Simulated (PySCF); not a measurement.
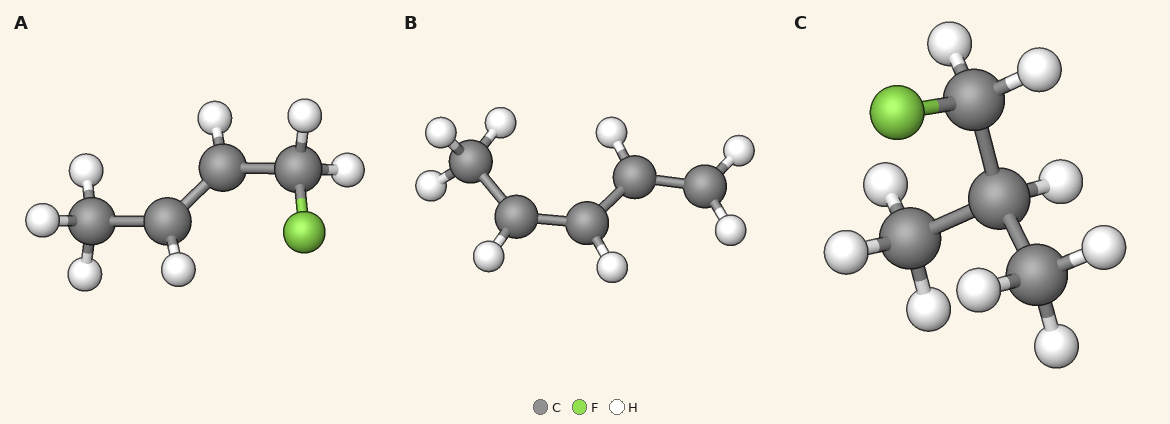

(Drawn from a calculation with PySCF.)

```xyz
12
charge 0, multiplicity 1
C     1.9463   -0.1187   -0.1572
C     0.5225    0.3203   -0.2207
C    -0.5179   -0.3723    0.2459
C    -1.9352    0.0865    0.1722
F    -2.0494    1.3090   -0.4341
H     2.3867   -0.1846   -1.1663
H     2.0528   -1.1006    0.3272
H     2.5603    0.6074    0.4018
H     0.3176    1.2902   -0.6884
H    -0.3663   -1.3492    0.7229
H    -2.5471   -0.6432   -0.3916
H    -2.3707    0.1564    1.1872
```

**Which picture belongs to the input above?**

A. The file holds C4H7F, `C/C=C/CF`.

Run times: 3 timed runs behind this (inputs of 12 to 14 atoms) took 16 to 58 s of wall time each, on one thread (processor not recorded).
